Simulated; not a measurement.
# B3O4: a trial structure relaxed, part 2 of 3

Aim: relax B3O4 from this start, anti-Sn4As3 type (R-3m, No. 166), and see where it ends.

DFT PBE, scalar-relativistic, plane waves, PAW. The steps go on from the part before.

## (3) Rough relaxation on the coarse mesh

Input file input.yaml:

```yaml
crystal:
  lattice:
    - [1.3685206815, 0.7901157839, 8.0438863736]
    - [-1.3685206815, 0.7901157839, 8.0438863736]
    - [0.0, -1.5802315677, 8.0438863736]
  atoms:
    - { symbol: B, position: [0.0, 0.0, 0.0] }
    - { symbol: B, position: [0.5714, 0.5714, 0.5714] }
    - { symbol: B, position: [0.4286, 0.4286, 0.4286] }
    - { symbol: O, position: [0.8571, 0.8571, 0.8571] }
    - { symbol: O, position: [0.1429, 0.1429, 0.1429] }
    - { symbol: O, position: [0.7143, 0.7143, 0.7143] }
    - { symbol: O, position: [0.2857, 0.2857, 0.2857] }
basis:
  ecutwfc: 420
kpoints:
  mp_grid: { grid: [9, 9, 9] }
hamiltonian:
  xc: pbe
scf:
  occupations: { method: gaussian, width: 0.1 }
  lower_state_search: "off"
output:
  forces: true
  stress: true
  eigenvalues: true
relax:
  adjacent_minimum: "off"
  f_tol: 0.04
  max_steps: 70
  cell: { stress_tol: 0.4 }
```

What it wrote:

```text
Warning: RAYON_NUM_THREADS=1 ignored (pool sized by the plan → 1); use --threads N
basis.fft_grid_basis auto: the FFT boxes are laid along the combinations [[1, 0, -1], [0, 1, -1], [0, 0, 1]] of the cell's own vectors, 2.737, 2.737 and 8.198 Å long. The dense box has 20×20×60 points. Along the cell's own vectors, as sized, it would have 60×60×60, 9.00 times as many. Of the 12 symmetry operations that the crystal satisfies within crystal.symmetry.tolerance (time reversal apart; of a slab, those that keep its plane) the dense box along the cell's own vectors carries 12, and the one as laid loses 8 of those. basis.fft_grid_basis: typed keeps the cell's own vectors: state it where this run's energies or levels are differenced outside the engine with another run's, or held beside a run that keeps those vectors.
Engine: dft, aarch64-unknown-linux-gnu
Pseudopotentials: kind: paw
Pseudopotential: B, paw, valence charge 3, recommended cutoff 420 eV (normal), B.paw
Pseudopotential: O, paw, valence charge 6, recommended cutoff 420 eV (normal), O.paw
Functional definition: PBE
  parameter kappa = 0.804
  parameter beta = 0.06672455060314922
  exchange = pbe_x(kappa = kappa, mu = beta*pi^2/3)
  correlation = pbe_c(beta = beta)
Crystal: 7 atoms, lattice volume = 52.187 Å³
Basis set: ecut = 420 eV, 1023 PW (Γ), FFT grids on a1−a3, a2−a3, a3, exchange–correlation on 40×40×120 points (8 copies of the dense FFT grid, shifted against one another)
Bands: 24, of which v1, the nominal top of the filled ones, is band 17 counted from 1 (16 counted from 0)
Symmetry: 12 space group operations
Space group: R-3m (ITA 166), of the structure as read, at distance tolerance 3.7e-5 Å
k-points: 85 of 729
Non-local potential: B, projectors of the file, l = 0: 2, l = 1: 2, l = 2: 1
Non-local potential: O, projectors of the file, l = 0: 2, l = 1: 2, l = 2: 1
PAW form: soft (Blöchl's): semilocal exchange-correlation on the pseudo side does not see the compensation charge
PAW one-centre angular grid: B, 110 points (default); XC on 64 Gauss nodes
PAW one-centre angular grid: O, 110 points (default); XC on 64 Gauss nodes
Initial density: superposition of atomic densities (neutral atoms: chi_scale 0, normalization atom), corrected by the library's trained network
Initial wavefunctions: pseudopotential atomic-orbital guess
Functional: x = pbe(κ = 0.804, μ = 0.2195149727645171), c = pbe(β = 0.06672455060314922)
SCF iter   1: F=—  HF=-2723.634783 eV  |F-HF|=—  |Δ(HF+E_count)|=         —  Δρ=1.84e-2  dr2=5.97e-1  ethr=1.77e-3  ⟨swp⟩=5.0  Hψ=9084  notcnv=0  defer=5
preconditioner: auto → none  [metal: Δε(μ)=0.012 eV  Ē_g=12.897 eV  σ=0.100 eV  W_gap=0.07  n_scr=6 (ndim 8)  ℏωp=29.5 eV  f_vac=0.000  D(μ)=1.09/eV (n_scr^D=4)  sad-step TF]
SCF iter   2: F=—  HF=-2723.620007 eV  |F-HF|=—  |Δ(HF+E_count)|=   1.48e-2  Δρ=1.46e-2  dr2=4.77e-1  ethr=1.77e-3  ⟨swp⟩=1.0  Hψ=2720  notcnv=0  defer=5
SCF iter   3: F=—  HF=-2723.570632 eV  |F-HF|=—  |Δ(HF+E_count)|=   4.94e-2  Δρ=4.83e-3  dr2=1.55e-2  ethr=1.45e-3  ⟨swp⟩=2.0  Hψ=2265  notcnv=0  defer=6
SCF iter   4: F=—  HF=-2723.568289 eV  |F-HF|=—  |Δ(HF+E_count)|=   2.34e-3  Δρ=1.11e-3  dr2=1.06e-3  ethr=4.70e-5  ⟨swp⟩=1.2  Hψ=2877  notcnv=0  defer=196
SCF iter   5: F=—  HF=-2723.568260 eV  |F-HF|=—  |Δ(HF+E_count)|=   2.90e-5  Δρ=2.87e-4  dr2=4.42e-5  ethr=3.21e-6  ⟨swp⟩=2.5  Hψ=2922  notcnv=0  defer=196
SCF iter   6: F=—  HF=-2723.568269 eV  |F-HF|=—  |Δ(HF+E_count)|=   8.83e-6  Δρ=6.70e-5  dr2=2.24e-6  ethr=1.34e-7  ⟨swp⟩=2.4  Hψ=2986  notcnv=0  defer=196
SCF iter   7: F=—  HF=-2723.568268 eV  |F-HF|=—  |Δ(HF+E_count)|=   2.98e-8  Δρ=1.26e-5  dr2=1.98e-7  ethr=6.80e-9  ⟨swp⟩=2.2  Hψ=2679  notcnv=0  defer=196
SCF iter   8: F=-2723.568268 eV  HF=-2723.568268 eV  |F-HF|=5.18e-11  |Δ(HF+E_count)|=   1.29e-8  Δρ=2.87e-6  dr2=2.51e-9  ethr=3.03e-10  ⟨swp⟩=8.0  Hψ=7454  notcnv=0
SCF 1 converged in 8 iterations: F = -2723.568268 eV  dr2 = 2.51e-9
relax step   1: F+E_penalty+E_count = -2723.56826847 eV  Δ(F+E_penalty+E_count) = +0.000e0 eV  max|allowed force component| = 1.150e1 eV/Å  Δτ_max = 0.0000 Å  P = -19.162 GPa  Ω = 52.187 Å³  (8 SCF iters, dr2 threshold 1.00e-7 eV, accepted)
Crystal: 7 atoms, lattice volume = 50.285 Å³
Basis set: ecut = 420 eV, 999 PW (Γ), FFT grids on a1−a3, a2−a3, a3, exchange–correlation on 40×40×120 points (8 copies of the dense FFT grid, shifted against one another)
Initial density: handed on by an earlier stage of this run
Initial wavefunctions: those handed on with the density
iter 1 solved again at ethr=2.54e-3 eV; its pass at ethr=3.10e-3 eV (dr2=8.37e-1 eV) is discarded
SCF iter   1: F=—  HF=-2729.008652 eV  |F-HF|=—  |Δ(HF+E_count)|=         —  Δρ=4.87e-2  dr2=8.35e-1  ethr=2.54e-3  ⟨swp⟩=1.0  Hψ=12627  notcnv=0
preconditioner: auto → none  [metal: Δε(μ)=0.010 eV  Ē_g=14.105 eV  σ=0.100 eV  W_gap=0.06  n_scr=6 (ndim 8)  ℏωp=30.1 eV  f_vac=0.000  D(μ)=1.52/eV (n_scr^D=4)]
SCF iter   2: F=—  HF=-2728.839406 eV  |F-HF|=—  |Δ(HF+E_count)|=   1.69e-1  Δρ=1.20e-2  dr2=2.11e-2  ethr=2.53e-3  ⟨swp⟩=2.0  Hψ=3479  notcnv=0
SCF iter   3: F=—  HF=-2728.842711 eV  |F-HF|=—  |Δ(HF+E_count)|=   3.30e-3  Δρ=5.03e-3  dr2=3.73e-3  ethr=6.39e-5  ⟨swp⟩=2.0  Hψ=3899  notcnv=0
SCF iter   4: F=—  HF=-2728.844523 eV  |F-HF|=—  |Δ(HF+E_count)|=   1.81e-3  Δρ=8.15e-4  dr2=3.80e-4  ethr=1.13e-5  ⟨swp⟩=2.6  Hψ=3136  notcnv=0
SCF iter   5: F=—  HF=-2728.844481 eV  |F-HF|=—  |Δ(HF+E_count)|=   4.21e-5  Δρ=1.60e-4  dr2=5.52e-6  ethr=1.15e-6  ⟨swp⟩=2.0  Hψ=2825  notcnv=0
SCF iter   6: F=-2728.844482 eV  HF=-2728.844482 eV  |F-HF|=8.21e-8  |Δ(HF+E_count)|=   9.10e-7  Δρ=2.95e-5  dr2=2.66e-7  ethr=2.12e-9  ⟨swp⟩=7.4  Hψ=9524  notcnv=0
SCF 2 converged in 6 iterations: F = -2728.844482 eV  dr2 = 2.66e-7
relax step   2: F+E_penalty+E_count = -2728.84448186 eV  Δ(F+E_penalty+E_count) = -5.276e0 eV  max|allowed force component| = 7.807e0 eV/Å  Δτ_max = 0.1942 Å  P = -27.701 GPa  Ω = 50.285 Å³  energy of the carried Pulay correction = +1.027e-2 eV  (6 SCF iters, dr2 threshold 7.00e-7 eV, accepted)
Crystal: 7 atoms, lattice volume = 46.311 Å³
Basis set: ecut = 420 eV, 933 PW (Γ), FFT grids on a1−a3, a2−a3, a3, exchange–correlation on 40×40×120 points (8 copies of the dense FFT grid, shifted against one another)
iter 1 solved again at ethr=2.18e-3 eV; its pass at ethr=3.10e-3 eV (dr2=7.20e-1 eV) is discarded
SCF iter   1: F=—  HF=-2732.942003 eV  |F-HF|=—  |Δ(HF+E_count)|=         —  Δρ=4.77e-2  dr2=7.15e-1  ethr=2.18e-3  ⟨swp⟩=1.0  Hψ=12772  notcnv=0
preconditioner: auto → none  [metal: Δε(μ)=0.022 eV  Ē_g=15.987 eV  σ=0.100 eV  W_gap=0.12  n_scr=6 (ndim 8)  ℏωp=31.3 eV  f_vac=0.000  D(μ)=0.74/eV (n_scr^D=4)]
SCF iter   2: F=—  HF=-2732.734016 eV  |F-HF|=—  |Δ(HF+E_count)|=   2.08e-1  Δρ=1.69e-2  dr2=7.65e-2  ethr=2.17e-3  ⟨swp⟩=2.1  Hψ=4027  notcnv=0  defer=7
SCF iter   3: F=—  HF=-2732.724232 eV  |F-HF|=—  |Δ(HF+E_count)|=   9.78e-3  Δρ=4.92e-3  dr2=4.61e-3  ethr=2.32e-4  ⟨swp⟩=2.6  Hψ=3729  notcnv=0  defer=81
SCF iter   4: F=—  HF=-2732.724887 eV  |F-HF|=—  |Δ(HF+E_count)|=   6.54e-4  Δρ=1.06e-3  dr2=1.66e-4  ethr=1.40e-5  ⟨swp⟩=2.5  Hψ=3407  notcnv=0  defer=82
SCF iter   5: F=—  HF=-2732.724954 eV  |F-HF|=—  |Δ(HF+E_count)|=   6.70e-5  Δρ=1.12e-4  dr2=9.86e-6  ethr=5.03e-7  ⟨swp⟩=2.6  Hψ=3266  notcnv=0  defer=91
SCF iter   6: F=-2732.724951 eV  HF=-2732.724951 eV  |F-HF|=9.71e-8  |Δ(HF+E_count)|=   2.26e-6  Δρ=2.76e-5  dr2=2.75e-7  ethr=2.12e-9  ⟨swp⟩=8.8  Hψ=9904  notcnv=0
SCF 3 converged in 6 iterations: F = -2732.724951 eV  dr2 = 2.75e-7
relax step   3: F+E_penalty+E_count = -2732.72495137 eV  Δ(F+E_penalty+E_count) = -3.880e0 eV  max|allowed force component| = 3.294e0 eV/Å  Δτ_max = 0.1969 Å  P = -17.910 GPa  Ω = 46.311 Å³  energy of the carried Pulay correction = +3.302e-2 eV  (6 SCF iters, dr2 threshold 7.00e-7 eV, accepted)
[... from here on, the SCF cycles and remarks between the steps are left out ...]
relax step   4: F+E_penalty+E_count = -2734.48425646 eV  Δ(F+E_penalty+E_count) = -1.759e0 eV  max|allowed force component| = 6.452e-1 eV/Å  Δτ_max = 0.1979 Å  P = +12.614 GPa  Ω = 42.892 Å³  energy of the carried Pulay correction = +5.411e-2 eV  (6 SCF iters, dr2 threshold 7.00e-7 eV, accepted)
relax step   5: F+E_penalty+E_count = -2734.75520583 eV  Δ(F+E_penalty+E_count) = -2.709e-1 eV  max|allowed force component| = 6.204e-1 eV/Å  Δτ_max = 0.0407 Å  P = +4.749 GPa  Ω = 44.755 Å³  energy of the carried Pulay correction = +4.243e-2 eV  (6 SCF iters, dr2 threshold 7.00e-7 eV, accepted)
relax step   6: F+E_penalty+E_count = -2734.84827536 eV  Δ(F+E_penalty+E_count) = -9.307e-2 eV  max|allowed force component| = 6.808e-1 eV/Å  Δτ_max = 0.1479 Å  P = -3.402 GPa  Ω = 47.057 Å³  energy of the carried Pulay correction = +2.860e-2 eV  (7 SCF iters, dr2 threshold 7.00e-7 eV, accepted)
relax step   7: F+E_penalty+E_count = -2734.88364457 eV  Δ(F+E_penalty+E_count) = -3.537e-2 eV  max|allowed force component| = 1.852e-1 eV/Å  Δτ_max = 0.0498 Å  P = -1.880 GPa  Ω = 47.517 Å³  energy of the carried Pulay correction = +2.592e-2 eV  (6 SCF iters, dr2 threshold 7.00e-7 eV, accepted)
relax step   8: F+E_penalty+E_count = -2734.88762111 eV  Δ(F+E_penalty+E_count) = -3.977e-3 eV  max|allowed force component| = 1.667e-1 eV/Å  Δτ_max = 0.0109 Å  P = +0.395 GPa  Ω = 47.345 Å³  energy of the carried Pulay correction = +2.692e-2 eV  (5 SCF iters, dr2 threshold 7.00e-7 eV, accepted)
relax step   9: F+E_penalty+E_count = -2734.88915401 eV  Δ(F+E_penalty+E_count) = -1.533e-3 eV  max|allowed force component| = 1.109e-2 eV/Å  Δτ_max = 0.0064 Å  P = +0.067 GPa  Ω = 47.277 Å³  energy of the carried Pulay correction = +2.732e-2 eV  (4 SCF iters, dr2 threshold 7.00e-7 eV, accepted)
relax step  10: F+E_penalty+E_count = -2734.93676449 eV  Δ(F+E_penalty+E_count) = -4.761e-2 eV  max|allowed force component| = 1.458e-2 eV/Å  Δτ_max = 0.0000 Å  P = +1.287 GPa  Ω = 47.277 Å³  stress off target by 4.50e0 GPa  SCF on the basis re-selected at this cell (its energy is not comparable with the rows above)  (6 SCF iters)
relax step  11: F+E_penalty+E_count = -2734.94893384 eV  Δ(F+E_penalty+E_count) = -1.217e-2 eV  max|allowed force component| = 5.018e-2 eV/Å  Δτ_max = 0.0379 Å  P = +0.599 GPa  Ω = 48.094 Å³  energy of the carried Pulay correction = -6.433e-3 eV  (6 SCF iters, dr2 threshold 7.00e-7 eV, accepted)
relax step  12: F+E_penalty+E_count = -2734.95024623 eV  Δ(F+E_penalty+E_count) = -1.312e-3 eV  max|allowed force component| = 2.329e-2 eV/Å  Δτ_max = 0.0429 Å  P = +0.120 GPa  Ω = 48.900 Å³  energy of the carried Pulay correction = -1.269e-2 eV  (6 SCF iters, dr2 threshold 7.00e-7 eV, accepted)
relax step  13: F+E_penalty+E_count = -2734.96843793 eV  Δ(F+E_penalty+E_count) = -1.819e-2 eV  max|allowed force component| = 2.425e-2 eV/Å  Δτ_max = 0.0000 Å  P = +0.711 GPa  Ω = 48.900 Å³  stress off target by 1.54e0 GPa  SCF on the basis re-selected at this cell (its energy is not comparable with the rows above)  (5 SCF iters)
relax step  14: F+E_penalty+E_count = -2734.96786500 eV  Δ(F+E_penalty+E_count) = +5.729e-4 eV  max|allowed force component| = 5.013e-3 eV/Å  Δτ_max = 0.0406 Å  P = +0.347 GPa  Ω = 49.689 Å³  energy of the carried Pulay correction = -6.341e-3 eV  (6 SCF iters, dr2 threshold 7.00e-7 eV, accepted)
relax step  15: F+E_penalty+E_count = -2734.96133535 eV  Δ(F+E_penalty+E_count) = +6.530e-3 eV  max|allowed force component| = 8.827e-2 eV/Å  Δτ_max = 0.0166 Å  P = -1.044 GPa  Ω = 50.356 Å³  energy of the carried Pulay correction = -1.215e-2 eV  (5 SCF iters, dr2 threshold 7.00e-7 eV, rejected (line search))
relax step  16: F+E_penalty+E_count = -2734.96626645 eV  Δ(F+E_penalty+E_count) = +1.599e-3 eV  max|allowed force component| = 3.049e-3 eV/Å  Δτ_max = 0.0147 Å  P = +0.173 GPa  Ω = 49.995 Å³  energy of the carried Pulay correction = -8.957e-3 eV  (7 SCF iters, accepted)
relax step  17: F+E_penalty+E_count = -2734.97672390 eV  Δ(F+E_penalty+E_count) = -1.046e-2 eV  max|allowed force component| = 4.238e-3 eV/Å  Δτ_max = 0.0000 Å  P = +0.317 GPa  Ω = 49.995 Å³  stress off target by 8.06e-1 GPa  SCF on the basis re-selected at this cell (its energy is not comparable with the rows above)  (5 SCF iters)
relax step  18: F+E_penalty+E_count = -2734.97201845 eV  Δ(F+E_penalty+E_count) = +4.705e-3 eV  max|allowed force component| = 3.551e-3 eV/Å  Δτ_max = 0.0455 Å  P = +0.120 GPa  Ω = 50.912 Å³  energy of the carried Pulay correction = -7.346e-3 eV  (6 SCF iters, dr2 threshold 7.00e-7 eV, accepted)
iter 1 solved again at ethr=6.29e-8 eV; its pass at ethr=3.10e-3 eV (dr2=2.07e-5 eV) is discarded
SCF iter   1: F=—  HF=-2734.980042 eV  |F-HF|=—  |Δ(HF+E_count)|=         —  Δρ=3.18e-4  dr2=5.73e-6  ethr=6.29e-8  ⟨swp⟩=3.7  Hψ=15794  notcnv=0
preconditioner: auto → LDOS  [metal: Δε(μ)=0.059 eV  Ē_g=17.600 eV  σ=0.100 eV  W_gap=0.32  n_scr=6 (ndim 8)  ℏωp=29.9 eV  f_vac=0.112  D(μ)=1.63/eV (n_scr^D=6)  β→1.0]
SCF iter   2: F=—  HF=-2734.980211 eV  |F-HF|=—  |Δ(HF+E_count)|=   1.69e-4  Δρ=9.39e-5  dr2=2.48e-6  ethr=1.74e-8  ⟨swp⟩=2.0  Hψ=3449  notcnv=0
SCF iter   3: F=—  HF=-2734.980211 eV  |F-HF|=—  |Δ(HF+E_count)|=   8.98e-7  Δρ=3.17e-5  dr2=2.82e-7  ethr=7.51e-9  ⟨swp⟩=2.0  Hψ=3344  notcnv=0
SCF iter   4: F=—  HF=-2734.980211 eV  |F-HF|=—  |Δ(HF+E_count)|=   4.45e-8  Δρ=5.88e-6  dr2=1.04e-8  ethr=8.55e-10  ⟨swp⟩=2.1  Hψ=3001  notcnv=0
SCF iter   5: F=-2734.980211 eV  HF=-2734.980211 eV  |F-HF|=1.28e-9  |Δ(HF+E_count)|=   3.91e-9  Δρ=1.99e-6  dr2=1.94e-9  ethr=1.36e-11  ⟨swp⟩=6.0  Hψ=8312  notcnv=0
SCF 19 converged in 5 iterations: F = -2734.980211 eV  dr2 = 1.94e-9
relax step  19: F+E_penalty+E_count = -2734.98021060 eV  Δ(F+E_penalty+E_count) = -8.192e-3 eV  max|allowed force component| = 3.833e-3 eV/Å  Δτ_max = 0.0000 Å  P = +0.207 GPa  Ω = 50.912 Å³  stress off target by 3.04e-1 GPa  SCF on the basis re-selected at this cell (its energy is not comparable with the rows above)  (5 SCF iters)
basis re-selected at this cell: Δ(F+E_penalty+E_count) = -8.192e-3 eV, ΔP = +0.086 GPa vs the last step (what re-selecting the basis moved, of the pressure what is left beyond the Pulay correction that the steps carried, after the strain that the cell walked since its last selection, with what the two solves' SCF thresholds leave and, on support functions, any second-order correction that the steps lacked; it is no measure of the basis error at this ecutwfc). This SCF's stress stands 3.04e-1 GPa from its target on what of the cell is left free (relax.cell.stress_tol is 4.00e-1 GPa) and its largest allowed force component is 3.83e-3 eV/Å (relax.f_tol is 4.00e-2 eV/Å): within both
SCF converged after 5 iterations
Free energy (F): -2734.980211 eV
Harris-Foulkes:  -2734.980211 eV  (|F-HF|=1.28e-9)
Internal energy: -2734.972073 eV  (E = F + TS)
E sigma→0 (E₀):  -2734.976142 eV
Entropy (-TS):   -0.008137 eV (-1.162 meV/atom)
Fermi energy:    12.041860 eV
--- Per-component energies (eV) ---
  E_band       = -29.232224
  E_kinetic    = 850.751666
  E_local      = -2171.416789  (includes V_loc(G=0)·N_el)
  E_nonlocal   = 225.129371
  E_hartree    = 853.662605
  E_xc         = -389.553673
  E_vxc        = -489.109604  (∫ρ·V_xc dr)
  E_paw        = -868.788650  (= ΣΔE_a)
  E_vpaw       = -151.922446  (= ΣTr[D̂ρ^β])
  E_aug_tail   = 0.009882  (compensation charges beyond the density's cutoff)
  E_ewald      = -1234.766486
  E_smearing   = -0.008137  (= −TS)
  E_closure    = -0.000000  (closes the sum)
  Σ components = -2734.980211   (vs F -2734.980211, Δ=0.00e0)
--- Forces (eV/Å), atoms counted from 1 ---
  atom   1  B      0.00000000     0.00000000     0.00000000
  atom   2  B     -0.00000000     0.00000000     0.00249800
  atom   3  B      0.00000000    -0.00000000    -0.00249800
  atom   4  O      0.00000000     0.00000000     0.00383292
  atom   5  O     -0.00000000    -0.00000000    -0.00383292
  atom   6  O     -0.00000000    -0.00000000    -0.00061746
  atom   7  O      0.00000000     0.00000000     0.00061746
  max |Σ_I F_I| component: 1.08e-19 eV/Å
--- Stress (GPa, compression-positive) ---
        0.158132       0.000000      -0.000000
        0.000000       0.158132       0.000000
       -0.000000       0.000000       0.304059
  P = ⅓ Tr σ = 0.2068 GPa (2.068 kbar)
--- Band table (eV; the first three rows and the last of 85) ---
  k-point 0: bands = ["-15.9644", "-15.9107", "-13.4737", "-10.2319", "-1.1433", "0.2472", "2.8727", "2.8727", "2.8737", "2.8737", "3.1428", "6.6169", "7.7195", "7.7195", "7.7796", "7.7796", "12.2085", "14.2737", "14.9506", "15.5078", "16.5020", "17.0600", "17.0600", "17.1863"]
  k-point 1: bands = ["-15.7530", "-15.7028", "-13.2263", "-10.0315", "-0.8747", "0.4306", "1.8374", "1.9067", "2.5629", "2.5652", "3.3346", "5.9470", "6.8470", "6.8922", "7.3995", "8.1803", "12.6444", "14.3679", "14.9237", "15.6102", "16.7495", "17.2701", "17.4867", "17.6163"]
  k-point 2: bands = ["-15.1598", "-15.1198", "-12.5138", "-9.5019", "-0.4066", "-0.2664", "0.0676", "0.8971", "1.8651", "1.8673", "3.2430", "3.7814", "5.7270", "5.8973", "7.0037", "8.1694", "13.1533", "13.7908", "14.5695", "15.2968", "16.8255", "18.2690", "18.7569", "18.8330"]
  k-point 84: bands = ["-15.7315", "-15.7250", "-13.2246", "-10.0339", "-0.7107", "0.1377", "1.8669", "1.9042", "2.5623", "2.5660", "3.5643", "5.8772", "6.7300", "6.8920", "7.4006", "8.1804", "13.3704", "13.4012", "15.1796", "15.6427", "16.7267", "17.3827", "17.3963", "17.6173"]
--- Relaxed structure (15 steps of the walk, 14 accepted, 4 SCFs on fresh bases) ---
  F+E_penalty+E_count = -2734.98021060 eV   max|allowed force component| = 3.833e-3 eV/Å   (the final SCF, on the basis selected at the relaxed cell)
  cell:  # Å, volume = 50.9118 Å³
    - [1.2314122229912903, 0.7109561784474988, 9.692173647671165]
    - [-1.2314122229912903, 0.7109561784474988, 9.692173647671165]
    - [-3.70539371146223e-33, -1.4219123568347507, 9.692173647675586]
  atoms:
    - { symbol: B, position: [3.1321667377847767e-19, 3.132166737784784e-19, 3.132166737657105e-19] }
    - { symbol: B, position: [0.5764310233892649, 0.5764310233892649, 0.5764310233892649] }
    - { symbol: B, position: [0.4235689766107351, 0.4235689766107351, 0.4235689766107351] }
    - { symbol: O, position: [0.8928024101179081, 0.8928024101179081, 0.8928024101179078] }
    - { symbol: O, position: [0.10719758988209212, 0.10719758988209212, 0.10719758988209212] }
    - { symbol: O, position: [0.6975958165376136, 0.6975958165376136, 0.6975958165376136] }
    - { symbol: O, position: [0.3024041834623863, 0.3024041834623863, 0.3024041834623863] }
```

Wall time 1.8 min (1 thread of an Arm CPU, shared host); peak memory 0.37 GiB.

The steps of the relaxation:

| step | energy from step 1 (eV/cell) | largest force component (eV/Å) | pressure (GPa) | volume (Å³) |
| --- | --- | --- | --- | --- |
| 1 | 0.0000 | 11.4967 | -19.16 | 52.19 |
| 2 | -5.2762 | 7.8069 | -27.70 | 50.28 |
| 3 | -9.1567 | 3.2945 | -17.91 | 46.31 |
| 4 | -10.9160 | 0.6452 | 12.61 | 42.89 |
| 5 | -11.1869 | 0.6204 | 4.75 | 44.76 |
| 6 | -11.2800 | 0.6808 | -3.40 | 47.06 |
| 7 | -11.3154 | 0.1852 | -1.88 | 47.52 |
| 8 | -11.3194 | 0.1667 | 0.39 | 47.35 |
| 9 | -11.3209 | 0.0111 | 0.07 | 47.28 |
| 10 | -11.3685 | 0.0146 | 1.29 | 47.28 |
| 11 | -11.3807 | 0.0502 | 0.60 | 48.09 |
| 12 | -11.3820 | 0.0233 | 0.12 | 48.90 |
| 13 | -11.4002 | 0.0243 | 0.71 | 48.90 |
| 14 | -11.3996 | 0.0050 | 0.35 | 49.69 |
| 15 | -11.3931 | 0.0883 | -1.04 | 50.36 |
| 16 | -11.3980 | 0.0030 | 0.17 | 49.99 |
| 17 | -11.4085 | 0.0042 | 0.32 | 49.99 |
| 18 | -11.4037 | 0.0036 | 0.12 | 50.91 |
| 19 | -11.4119 | 0.0038 | 0.21 | 50.91 |

Step 1 is the start. Steps 10, 13, 17, 19 each repeat the geometry before them on a plane-wave basis chosen anew, so the energy can jump there without any move. The walk judges its steps with a correction for the finite basis (Pulay term) that this column leaves out, so accepted steps can climb here and lower ones be refused.

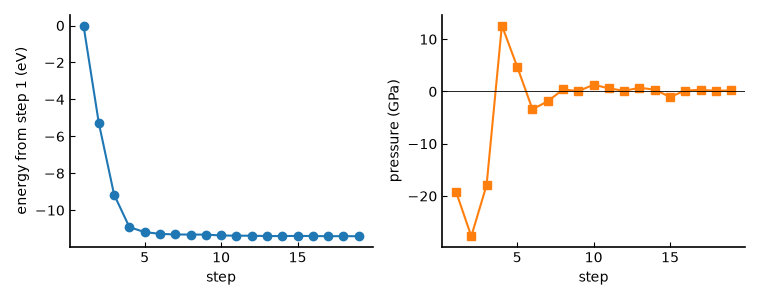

Energy and pressure along the relaxation.

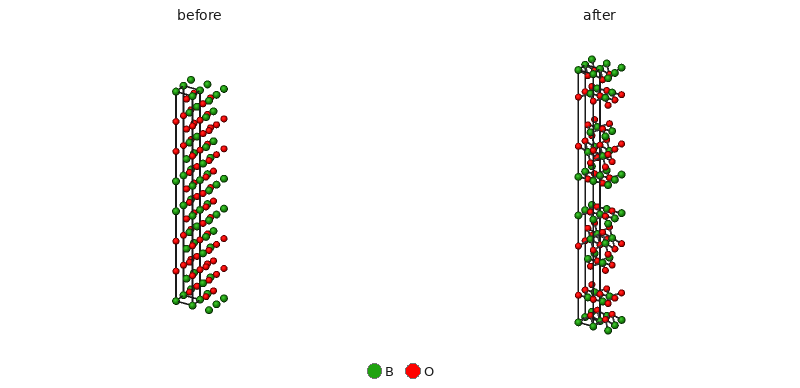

Before and after, at one scale.

Lengths and angles in the start's conventional setting:

|  | before | after | change |
| --- | --- | --- | --- |
| a (Å) | 2.737 | 2.463 | -10.0 % |
| b (Å) | 2.737 | 2.463 | -10.0 % |
| c (Å) | 24.132 | 29.077 | +20.5 % |
| volume (Å³/atom) | 7.46 | 7.27 | -2.4 % |
| shortest distance (Å) | 1.953 | 1.505 | -22.9 % |
| space group (0.01 Å) | R-3m | R-3m | same |

Forces and stress were held to the start's 12 operations: a distortion of lower symmetry was not tested.

[end of part 2 of 3]
